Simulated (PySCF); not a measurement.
# C6H10Si2: runs on many settings

Aim: see how C6H10Si2 (`[SiH3]c1ccc([SiH3])cc1`) answers to the choice of functional, basis, grid and SCF options.

Computed with PySCF 2.14.0, with density-fitted response routines of our own, on a single molecule in the gas phase. Atoms are numbered from 0 throughout.

1 further run of the same task is left out (it didn't finish).

## (1) The starting structure

18 atoms, charge 0, multiplicity 1; geometry from: GFN2-xTB.

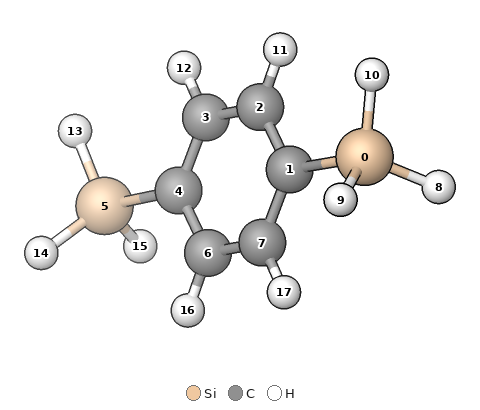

As it starts; silicon light orange, carbon grey, hydrogen white, atoms numbered.

## (2) Shielding tensors: PBE0/pcSseg-1

The job: settings as JSON, then the geometry in Å.

```
{"job": {"kind": "nmr", "xc": "PBE0", "basis": "pcSseg-1"}, "charge": 0, "multiplicity": 1}
Si    -3.261519    -0.477894    -0.129857
C     -1.397755    -0.209576    -0.036396
C     -0.597477    -0.909256     0.861569
C      0.769718    -0.710169     0.909582
C      1.397046     0.197882     0.061865
Si     3.260426     0.483528     0.107806
C      0.595530     0.898544    -0.836955
C     -0.769876     0.699675    -0.884918
H     -3.588201    -1.183237    -1.373063
H     -3.934054     0.823799    -0.122381
H     -3.690646    -1.273555     1.021415
H     -1.054909    -1.620779     1.536147
H      1.363273    -1.268112     1.621608
H      3.824222    -0.214516     1.264462
H      3.523115     1.921435     0.214487
H      3.865003    -0.026940    -1.126501
H      1.052474     1.614087    -1.507781
H     -1.365130     1.261401    -1.592746
```

Method: GIAO PBE0/pcSseg-1 NMR shielding, non-relativistic, gas phase.

Launch:

```
$ OMP_NUM_THREADS=1 python probes_run.py task.json out
```

This one command runs all jobs of the session in turn.

Standard output:

```text
coarse grid: 15968 points
cycle   1  E = -812.9636080921  dE =  9.896e-01  |g| = 3.509e-01  |ddm| = 4.119e+00
cycle   2  E = -812.9563591047  dE =  7.249e-03  |g| = 3.940e-01  |ddm| = 9.981e-01
cycle   3  E = -812.9984397495  dE = -4.208e-02  |g| = 3.135e-02  |ddm| = 4.874e-01
cycle   4  E = -812.9986470377  dE = -2.073e-04  |g| = 1.323e-02  |ddm| = 4.972e-02
cycle   5  E = -812.9986797527  dE = -3.271e-05  |g| = 5.781e-03  |ddm| = 1.589e-02
cycle   6  E = -812.9986876918  dE = -7.939e-06  |g| = 4.680e-04  |ddm| = 5.479e-03
final grid: 144824 points
cycle   7  E = -813.0443353986  dE = -2.283e-05  |g| = 6.421e-03  |ddm| = 4.768e-02
cycle   8  E = -813.0443308919  dE =  4.507e-06  |g| = 7.605e-03  |ddm| = 1.713e-02
cycle   9  E = -813.0443468085  dE = -1.592e-05  |g| = 5.977e-04  |ddm| = 9.092e-03
cycle  10  E = -813.0443468656  dE = -5.705e-08  |g| = 3.380e-04  |ddm| = 9.221e-04
cycle  11  E = -813.0443468980  dE = -3.248e-08  |g| = 4.347e-05  |ddm| = 3.965e-04
cycle  12  E = -813.0443468984  dE = -3.677e-10  |g| = 1.990e-05  |ddm| = 5.870e-05
converged SCF energy = -813.0443468984

GIAO shielding tensors (ppm)
atom      isotropic    diamagn.    paramagn.     s11        s22        s33       span
  0 Si     417.956     880.778    -462.822    368.916    419.680    465.270     96.354
  1 C       50.165     259.654    -209.488    -49.406      6.388    193.514    242.920
  2 C       46.004     253.551    -207.547    -70.650     39.588    169.076    239.726
  3 C       45.956     253.502    -207.546    -70.682     39.636    168.913    239.595
  4 C       50.198     259.652    -209.454    -49.359      6.515    193.438    242.797
  5 Si     418.022     880.760    -462.738    369.256    419.197    465.613     96.357
  6 C       46.608     254.597    -207.989    -70.545     37.089    173.279    243.824
  7 C       46.638     254.556    -207.918    -70.539     37.298    173.155    243.695
  8 H       27.060      28.360      -1.300     23.847     25.242     32.089      8.242
  9 H       27.121      28.516      -1.395     23.395     25.957     32.011      8.616
 10 H       27.331      28.581      -1.250     23.427     26.491     32.074      8.647
 11 H       23.880      32.934      -9.054     19.920     23.130     28.591      8.670
 12 H       23.877      32.930      -9.052     19.921     23.133     28.578      8.657
 13 H       27.338      28.572      -1.234     23.433     26.504     32.076      8.643
 14 H       27.110      28.488      -1.378     23.424     25.886     32.020      8.595
 15 H       27.059      28.363      -1.304     23.780     25.317     32.081      8.301
 16 H       23.854      32.946      -9.092     19.693     23.029     28.840      9.147
 17 H       23.850      32.955      -9.104     19.695     23.025     28.831      9.136
```

Run time: 60 s. Hardware: 1 thread of Arm Neoverse N1, shared host; peak memory 0.89 GiB.

Shifts follow as δ = σ(reference) − σ, with reference shieldings (ppm) from runs at the same level and on the same kind of geometry: 1H TMS 31.72, 13C TMS 186.9, 29Si TMS 349.2. The references are single molecules in the gas phase. Atoms listed in one row are averaged.

```
                     atoms                        environment  σ (ppm)  δ (ppm)  δ scaled to CDCl3
            C2, C3, C6, C7                        aromatic CH     46.3    140.6              135.3
                    C1, C4        substituted aromatic carbon     50.2    136.7              131.5
        H11, H12, H16, H17         hydrogen on an aromatic CH    23.87     7.85               7.51
H8, H9, H10, H13, H14, H15  hydrogen on a silicon bonded to C    27.17     4.55                  –
                  Si0, Si5           silicon bonded to C, 3 H    418.0    -68.8                  –
```

The scaled column applies a straight-line fit of computed shieldings to shifts measured in CDCl3 (root-mean-square error 0.16 ppm for H, 1.9 ppm for C).

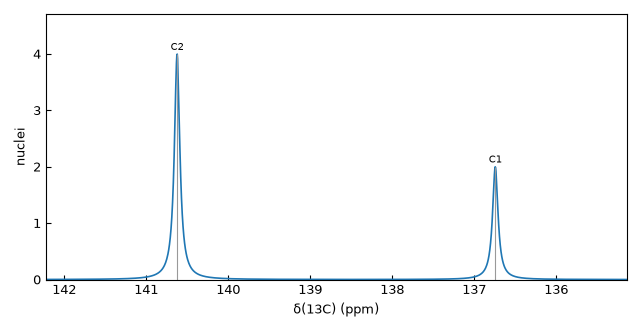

13C lines at the computed shifts, without couplings. Lines are broadened to a width of 0.08 ppm (Lorentzian).

Charges from the same density, by scheme (e):

```
         atoms  Mulliken    IAO  Hirshfeld  ESP fit
      Si0, Si5      0.56   0.60       0.31     0.34
        C1, C4     -0.37  -0.27      -0.09    -0.04
C2, C3, C6, C7     -0.05  -0.14      -0.05    -0.16
```

Mulliken charges:

Si0 0.56; C1 -0.37; C2 -0.05; C3 -0.05; C4 -0.37; Si5 0.56; C6 -0.05; C7 -0.05; H8 -0.08; H9 -0.09; H10 -0.10; H11 0.08; H12 0.08; H13 -0.10; H14 -0.08; H15 -0.08; H16 0.08; H17 0.08

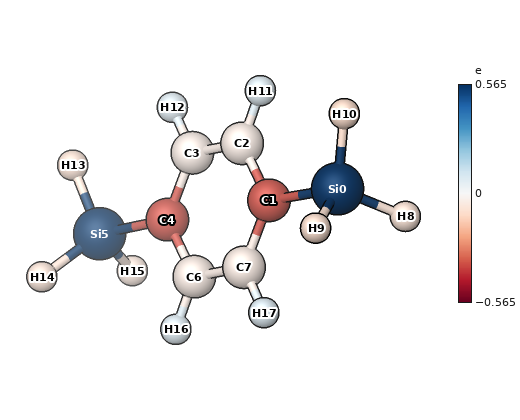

Mulliken charges, as colours on the atoms.

Mayer bond orders: Si0–C1 0.88, C1–C2 1.42, C2–C3 1.44, C3–C4 1.42, C4–Si5 0.88, C4–C6 1.40, C6–C7 1.47, C7–C1 1.40.

Ring of atoms C1, C2, C3, C4, C6, C7: NICS(0) -7.3, NICS(1) -11.1, NICS(1)zz -28.1 ppm (means of both faces).

Orbitals, density, ELF and potential are computed afterwards from the orbital file.

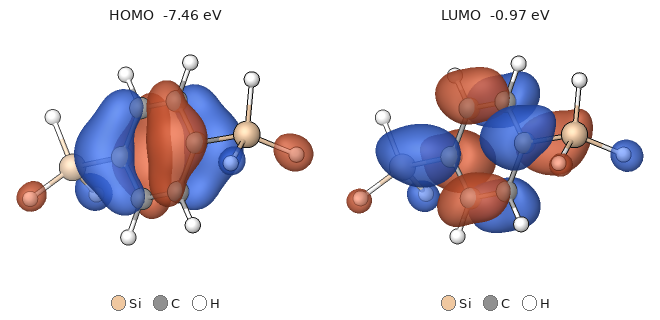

Frontier orbitals at PBE0/pcSseg-1; each surface holds 70 % of the orbital's density, blue and red mark the sign.

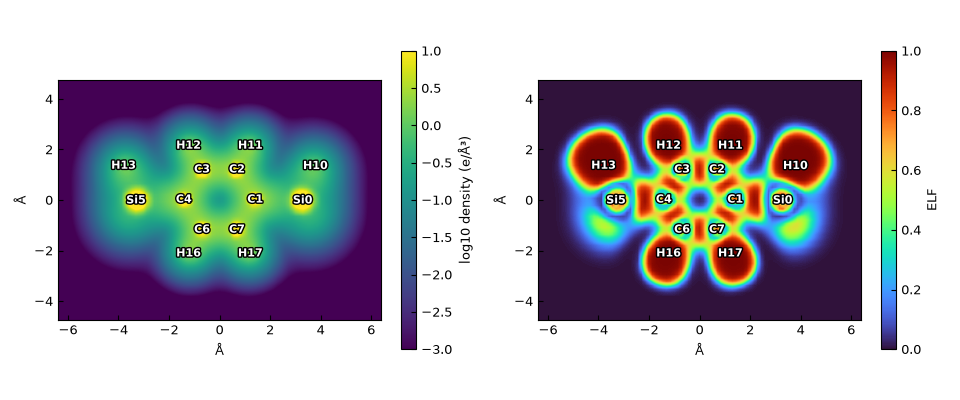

Density (left) and ELF (right) in a plane through or near 14 of the atoms.

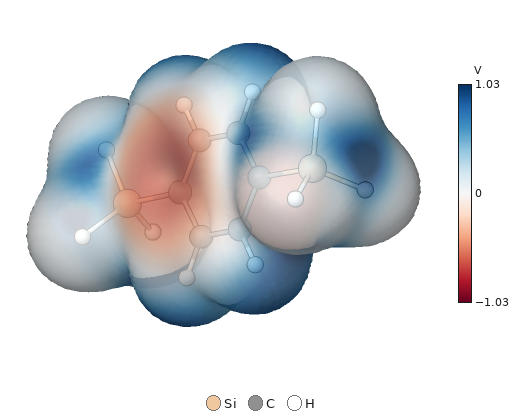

The potential that a unit positive charge feels on the 0.002 e/bohr³ surface, from -0.58 V near C6 to 1.03 V near H16.

## (3) TDDFT and polarisability: PBE0/def2-SVPD

The job, as its differences from that of step 2:

```diff
@@ -1,2 +1,2 @@
-{"job": {"kind": "nmr", "xc": "PBE0", "basis": "pcSseg-1"}, "charge": 0, "multiplicity": 1}
+{"job": {"kind": "uv", "xc": "PBE0", "basis": "def2-SVPD", "nstates": 6, "ntriplets": 2}, "charge": 0, "multiplicity": 1}
 Si    -3.261519    -0.477894    -0.129857
```

Level: TDDFT PBE0/def2-SVPD, vertical, gas phase, core orbitals frozen in the response.

Standard output:

```text
coarse grid: 15968 points
cycle   1  E = -812.6195387335  dE =  9.268e-01  |g| = 3.361e-01  |ddm| = 8.769e+00
cycle   2  E = -812.6101243722  dE =  9.414e-03  |g| = 3.861e-01  |ddm| = 2.361e+00
cycle   3  E = -812.6524601988  dE = -4.234e-02  |g| = 3.387e-02  |ddm| = 1.078e+00
cycle   4  E = -812.6527455952  dE = -2.854e-04  |g| = 1.131e-02  |ddm| = 1.887e-01
cycle   5  E = -812.6527703112  dE = -2.472e-05  |g| = 5.379e-03  |ddm| = 4.658e-02
cycle   6  E = -812.6527774188  dE = -7.108e-06  |g| = 3.804e-04  |ddm| = 1.705e-02
final grid: 144824 points
cycle   7  E = -812.7587129196  dE = -2.109e-05  |g| = 6.115e-03  |ddm| = 1.891e-01
cycle   8  E = -812.7587075598  dE =  5.360e-06  |g| = 7.538e-03  |ddm| = 3.579e-02
cycle   9  E = -812.7587237843  dE = -1.622e-05  |g| = 4.167e-04  |ddm| = 2.069e-02
cycle  10  E = -812.7587238124  dE = -2.808e-08  |g| = 2.620e-04  |ddm| = 2.102e-03
cycle  11  E = -812.7587238320  dE = -1.963e-08  |g| = 4.123e-05  |ddm| = 8.279e-04
cycle  12  E = -812.7587238324  dE = -3.888e-10  |g| = 2.018e-05  |ddm| = 1.884e-04
converged SCF energy = -812.7587238324

Static polarisability (au): isotropic 125.141, principal 84.387 116.506 174.531

Singlet excitations
state   eV       nm        f      main configurations
  1   5.2666    235.4   0.00508   H-1->L 0.60, H->L+1 0.40
  2   5.7816    214.4   0.24941   H->L 0.80, H-1->L+1 0.18
  3   6.1802    200.6   0.00869   H-2->L 0.98
  4   6.5275    189.9   0.00057   H-2->L+1 0.98
  5   6.5962    188.0   0.20860   H->L+1 0.57, H-1->L 0.37
  6   6.7177    184.6   0.80772   H-1->L+1 0.70, H->L 0.15, H->L+2 0.10

Triplet excitations (Tamm-Dancoff, eV): 3.9712 4.5446
```

It took 88 s on 1 thread of Arm Neoverse N1, shared host; peak memory 1.1 GiB.

Frontier orbitals and where they lie:

```
orbital     eV                        atoms
 HOMO−3  -9.65  Si5 18 %, Si0 18 %, H8 12 %
 HOMO−2  -8.61   C1 14 %, C4 14 %, Si0 11 %
 HOMO−1  -7.57    C7 21 %, C6 20 %, C3 20 %
   HOMO  -7.46    C1 22 %, C4 22 %, C2 10 %
   LUMO  -0.99    C4 20 %, C1 20 %, C2 10 %
 LUMO+1  -0.54    C7 18 %, C6 18 %, C3 16 %
 LUMO+2   0.37   Si0 19 %, Si5 18 %, C7 5 %
```

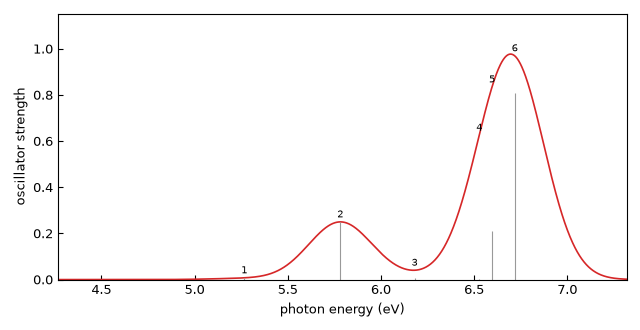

Absorption spectrum from the 6 singlet states computed; above the last one it falls off for lack of states. Lines are broadened to a width of 0.40 eV (Gaussian).

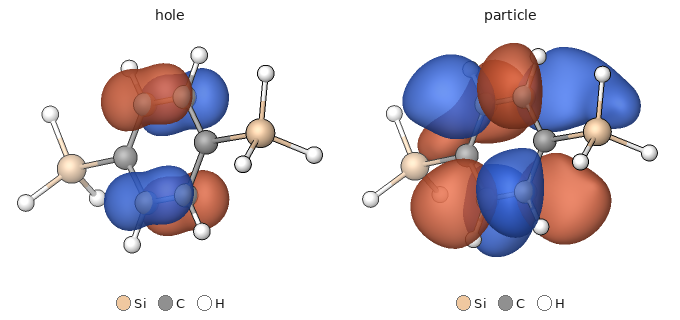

Leading natural transition orbitals of singlet state 6: the electron leaves the hole (left) for the particle orbital (right).

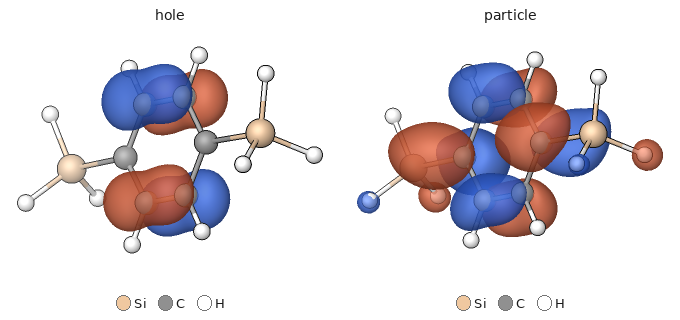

Leading natural transition orbitals of singlet state 1: the electron leaves the hole (left) for the particle orbital (right).

Further results of this job:

```
           property  computed
  dipole moment (D)      0.01
polarisability (Å³)     18.54
 HOMO–LUMO gap (eV)      6.47
      −ε(HOMO) (eV)      7.46
```

## (4) Shielding tensors: PBE0/pcSseg-1

The job: settings as JSON, then the geometry in Å.

```
{"job": {"kind": "nmr", "xc": "PBE0", "basis": "pcSseg-1", "pop": true, "scf": {"max_cycle": 57}}, "charge": 0, "multiplicity": 1}
Si    -1.725344    -0.252806    -0.068694
C     -0.739412    -0.110866    -0.019253
C     -0.316065    -0.480996     0.455770
C      0.407181    -0.375679     0.481169
C      0.739037     0.104680     0.032727
Si     1.724765     0.255786     0.057029
C      0.315035     0.475330    -0.442749
C     -0.407264     0.370128    -0.468122
H     -1.898158    -0.625932    -0.726350
H     -2.081115     0.435790    -0.064740
H     -1.952352    -0.673711     0.540329
H     -0.558047    -0.857392     0.812622
H      0.721171    -0.670831     0.857831
H      2.023013    -0.113479     0.668900
H      1.863728     1.016439     0.113464
H      2.044587    -0.014251    -0.595919
H      0.556759     0.853852    -0.797616
H     -0.722154     0.667281    -0.842563
```

With the program's defaults for keys left out, this is: GIAO PBE0/pcSseg-1 NMR shielding, non-relativistic, gas phase.

Standard output:

```text
final grid: 144824 points
cycle   1  E = -790.5928497267  dE =  3.754e+01  |g| = 4.886e+00  |ddm| = 2.325e+02
cycle   2  E = -757.8920978906  dE =  3.270e+01  |g| = 1.224e+01  |ddm| = 2.020e+03
cycle   3  E = -793.9721069924  dE = -3.608e+01  |g| = 7.813e-01  |ddm| = 2.046e+03
cycle   4  E = -794.1285019132  dE = -1.564e-01  |g| = 3.693e-01  |ddm| = 1.138e+02
cycle   5  E = -794.1548360897  dE = -2.633e-02  |g| = 1.005e-01  |ddm| = 3.187e+01
cycle   6  E = -794.1562745488  dE = -1.438e-03  |g| = 4.232e-02  |ddm| = 5.670e+00
cycle   7  E = -794.1565266150  dE = -2.521e-04  |g| = 1.146e-02  |ddm| = 2.239e+00
cycle   8  E = -794.1565429718  dE = -1.636e-05  |g| = 5.947e-03  |ddm| = 5.293e-01
cycle   9  E = -794.1565480372  dE = -5.065e-06  |g| = 1.769e-03  |ddm| = 3.568e-01
cycle  10  E = -794.1565485065  dE = -4.693e-07  |g| = 3.217e-04  |ddm| = 1.107e-01
cycle  11  E = -794.1565485294  dE = -2.293e-08  |g| = 4.563e-05  |ddm| = 2.425e-02
cycle  12  E = -794.1565485308  dE = -1.326e-09  |g| = 1.697e-05  |ddm| = 8.012e-03
cycle  13  E = -794.1565485308  dE = -9.823e-11  |g| = 8.731e-06  |ddm| = 1.672e-03
converged SCF energy = -794.1565485308

GIAO shielding tensors (ppm)
atom      isotropic    diamagn.    paramagn.     s11        s22        s33       span
  0 Si     473.120     922.532    -449.412     40.640    423.344    955.377    914.737
  1 C     -127.085     296.793    -423.878   -390.872    -92.196    101.813    492.686
  2 C      -31.095     227.599    -258.694   -239.860     12.044    134.531    374.391
  3 C      -31.437     227.075    -258.512   -240.383     12.895    133.177    373.560
  4 C     -126.011     296.821    -422.832   -389.449    -91.954    103.370    492.819
  5 Si     473.577     922.909    -449.332     51.217    400.346    969.167    917.950
  6 C        7.781     204.584    -196.803   -112.440    -12.382    148.164    260.605
  7 C        7.598     204.134    -196.535   -114.342    -10.774    147.911    262.254
  8 H       28.464      57.246     -28.781     18.795     28.357     38.241     19.446
  9 H       29.144      54.584     -25.440     18.601     24.917     43.914     25.313
 10 H       27.702      52.622     -24.920      8.636     17.303     57.166     48.530
 11 H       20.782      40.128     -19.346    -17.188     34.536     44.997     62.185
 12 H       20.547      39.287     -18.741    -17.285     34.448     44.477     61.762
 13 H       27.563      52.744     -25.181      8.111     16.978     57.599     49.488
 14 H       29.089      54.697     -25.608     18.844     25.172     43.251     24.408
 15 H       28.509      57.191     -28.682     18.719     27.936     38.872     20.153
 16 H       30.774      45.401     -14.627      1.179     38.933     52.210     51.031
 17 H       30.528      44.457     -13.929      0.781     38.846     51.957     51.176
```

Run time: 71 s. Hardware: 1 thread of Arm Neoverse N1, shared host; peak memory 0.9 GiB.

The run ended normally, but its values are not to be used for the molecule: all coordinates were scaled by 0.529, as when Å and bohr are mixed up. Its HOMO lies at -3.49 eV, against -7.46 eV in step 2 (PBE0/pcSseg-1).

## (5) NMR shieldings: WP04/pcSseg-1

The job: settings as JSON, then the geometry in Å.

```
{"job": {"kind": "nmr", "xc": "WP04", "basis": "pcSseg-1", "pop": true, "scf": {"guess": "random", "max_cycle": 98}}, "charge": 0, "multiplicity": 1}
Si    -3.261519    -0.477894    -0.129857
C     -1.397755    -0.209576    -0.036396
C     -0.597477    -0.909256     0.861569
C      0.769718    -0.710169     0.909582
C      1.397046     0.197882     0.061865
Si     3.260426     0.483528     0.107806
C      0.595530     0.898544    -0.836955
C     -0.769876     0.699675    -0.884918
H     -3.588201    -1.183237    -1.373063
H     -3.934054     0.823799    -0.122381
H     -3.690646    -1.273555     1.021415
H     -1.054909    -1.620779     1.536147
H      1.363273    -1.268112     1.621608
H      3.824222    -0.214516     1.264462
H      3.523115     1.921435     0.214487
H      3.865003    -0.026940    -1.126501
H      1.052474     1.614087    -1.507781
H     -1.365130     1.261401    -1.592746
```

Level: GIAO WP04/pcSseg-1 NMR shielding, non-relativistic, gas phase.

Standard output:

```text
start from random orthonormal orbitals
final grid: 144824 points
cycle   1  E = -707.5081559108  dE = -4.985e+02  |g| = 3.106e+01  |ddm| = 1.124e+03
cycle   2  E = -506.7505404939  dE =  2.008e+02  |g| = 2.048e+01  |ddm| = 1.883e+02
cycle   3  E = -668.3572702403  dE = -1.616e+02  |g| = 2.021e+01  |ddm| = 1.879e+02
cycle   4  E = -753.0431196898  dE = -8.469e+01  |g| = 1.452e+01  |ddm| = 4.303e+01
cycle   5  E = -678.1186656950  dE =  7.492e+01  |g| = 1.574e+01  |ddm| = 7.666e+01
cycle   6  E = -763.9801088606  dE = -8.586e+01  |g| = 1.173e+01  |ddm| = 7.235e+01
cycle   7  E = -784.2461637208  dE = -2.027e+01  |g| = 9.309e+00  |ddm| = 3.645e+01
cycle   8  E = -787.2636776406  dE = -3.018e+00  |g| = 8.911e+00  |ddm| = 3.987e+01
cycle   9  E = -825.2006160352  dE = -3.794e+01  |g| = 1.846e+00  |ddm| = 3.319e+01
cycle  10  E = -824.7588516332  dE =  4.418e-01  |g| = 2.068e+00  |ddm| = 4.343e+00
cycle  11  E = -825.8794603277  dE = -1.121e+00  |g| = 7.794e-01  |ddm| = 2.977e+00
cycle  12  E = -826.0218014830  dE = -1.423e-01  |g| = 2.826e-01  |ddm| = 9.092e-01
cycle  13  E = -826.0392083430  dE = -1.741e-02  |g| = 1.319e-01  |ddm| = 4.268e-01
cycle  14  E = -826.0435499074  dE = -4.342e-03  |g| = 2.348e-02  |ddm| = 1.346e-01
cycle  15  E = -826.0436853645  dE = -1.355e-04  |g| = 6.499e-03  |ddm| = 2.948e-02
cycle  16  E = -826.0436958858  dE = -1.052e-05  |g| = 1.369e-03  |ddm| = 8.010e-03
cycle  17  E = -826.0436962330  dE = -3.472e-07  |g| = 7.297e-04  |ddm| = 2.091e-03
cycle  18  E = -826.0436963644  dE = -1.315e-07  |g| = 2.278e-04  |ddm| = 8.032e-04
cycle  19  E = -826.0436963791  dE = -1.465e-08  |g| = 7.432e-05  |ddm| = 3.386e-04
cycle  20  E = -826.0436963806  dE = -1.475e-09  |g| = 1.418e-05  |ddm| = 8.458e-05
cycle  21  E = -826.0436963806  dE = -3.320e-11  |g| = 1.023e-05  |ddm| = 2.377e-05
converged SCF energy = -826.0436963806

GIAO shielding tensors (ppm)
atom      isotropic    diamagn.    paramagn.     s11        s22        s33       span
  0 Si     401.521     882.301    -480.780    361.329    403.018    440.214     78.885
  1 C       37.210     259.220    -222.010    -59.561     -9.159    180.350    239.912
  2 C       35.357     254.931    -219.574    -81.554     29.816    157.808    239.362
  3 C       35.312     254.879    -219.567    -81.569     29.832    157.673    239.242
  4 C       37.239     259.219    -221.980    -59.519     -9.039    180.276    239.795
  5 Si     401.568     882.283    -480.714    361.643    402.555    440.508     78.865
  6 C       35.763     255.873    -220.110    -81.792     27.808    161.273    243.065
  7 C       35.790     255.834    -220.044    -81.781     27.980    161.170    242.951
  8 H       28.015      29.392      -1.378     24.976     26.271     32.798      7.822
  9 H       28.063      29.505      -1.443     24.508     26.946     32.733      8.225
 10 H       28.230      29.522      -1.292     24.443     27.444     32.803      8.360
 11 H       24.518      33.725      -9.207     20.733     23.630     29.192      8.459
 12 H       24.515      33.721      -9.206     20.733     23.633     29.181      8.448
 13 H       28.236      29.514      -1.279     24.446     27.457     32.805      8.359
 14 H       28.054      29.485      -1.431     24.543     26.880     32.739      8.197
 15 H       28.013      29.388      -1.375     24.907     26.343     32.789      7.882
 16 H       24.510      33.733      -9.222     20.589     23.533     29.409      8.820
 17 H       24.506      33.740      -9.234     20.589     23.529     29.401      8.812
```

It took 74 s on 1 thread of Arm Neoverse N1, shared host; peak memory 0.9 GiB.

Despite a poor start guess, the SCF converged in 21 cycles.

In short: δ C2 139.5, C1 137.9, Si0 -67.2, H11 7.48, H8 3.90 ppm (means over like atoms).

(Part 1 of 2 ends here.)
